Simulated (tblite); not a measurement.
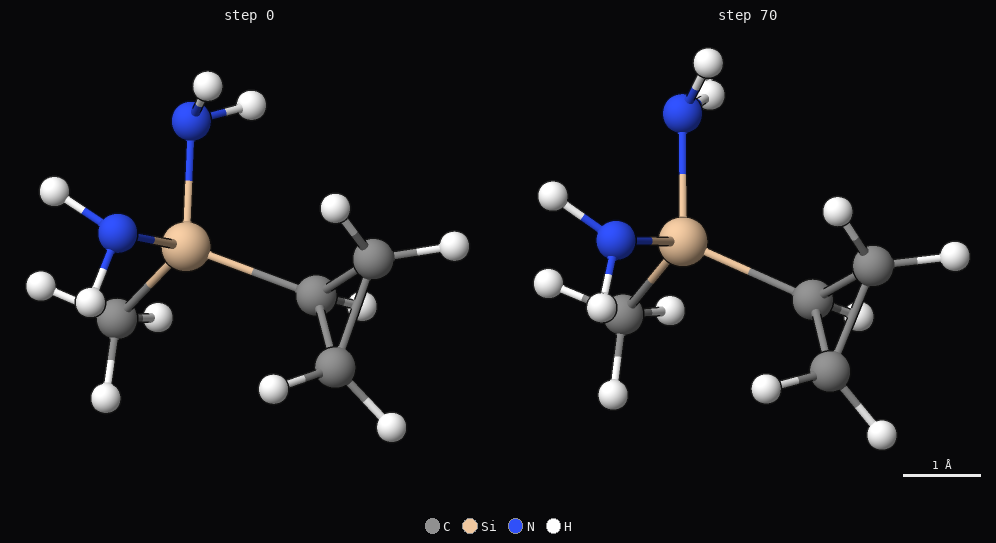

The structure of C$_{4}$H$_{12}$N$_{2}$Si before (left) and after (right) a relaxation, at one scale.

A ball-and-stick model, seen at a tilt.

Method: GFN2-xTB geometry optimisation, gas phase in tblite. 

Describe what moved and what it gained.

Answer. The atom that moves furthest after the best rigid fit is an H atom (0.65 Å). Largest moves by element: H 0.65 Å, N 0.17 Å, C 0.16 Å, Si 0.09 Å. Among the contacts that change: C–Si 1.830 → 1.905 Å, N–Si 1.668 → 1.733 Å, C–Si 1.855 → 1.893 Å, H–N 1.025 → 1.007 Å. Bond angles that change, for instance: Si–N–H 107.2° → 117.2°, Si–N–H 107.8° → 116.8°, N–Si–N 94.1° → 102.3°. Among other motions, torsion angles change about N–Si by about 20°. Over 70 geometry steps the energy falls by 58.3 kJ/mol.

Timing: the GFN2-xTB geometry optimisation behind this (19 atoms in its input) took 0.87 s on one thread of Arm Neoverse N1, with a peak memory of 0.18 GiB. The host was shared with other jobs, which can slow a run.
